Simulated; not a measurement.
```yaml
crystal:
  periodic: [false, false, false]
  atoms:
    - {symbol: O, position_ang: [-1.299900, -0.992900, 0.382900]}
    - {symbol: Ge, position_ang: [-0.884400, 0.684300, 0.050300]}
    - {symbol: S, position_ang: [1.390700, 0.364700, -0.349300]}
    - {symbol: H, position_ang: [-0.737700, -1.739200, 0.472000]}
    - {symbol: H, position_ang: [1.585500, 1.630500, -0.563900]}
basis:
  gaussian: {orbitals: def2-TZVPP}
hamiltonian: {xc: pbe0, dispersion: d4}
output: {forces: true, orbitals: {seedname: orbitals}}
```

Geometry: atoms displaced at random (about 0.03 Å) from a stationary point of GFN2-xTB.

Describe the molecule in this file.

It has 5 atoms: 1 germanium, 2 hydrogen, 1 oxygen and 1 sulfur (GeH2OS). SMILES: `[OH][Ge][SH]`. All atoms lie on one plane. Coordination: 1 O bent; 1 Ge bent; 1 S bent.

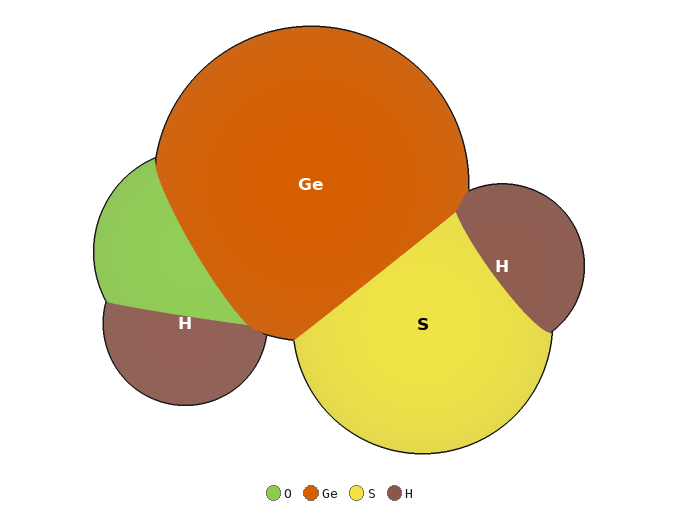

Figure made from data computed with an electronic-structure code.

Run time: the PBE0-D4/def2-TZVPP run behind this (5 atoms in its input) needed 1.7 s of wall time on 4 threads (processor not recorded). The program was a development build.
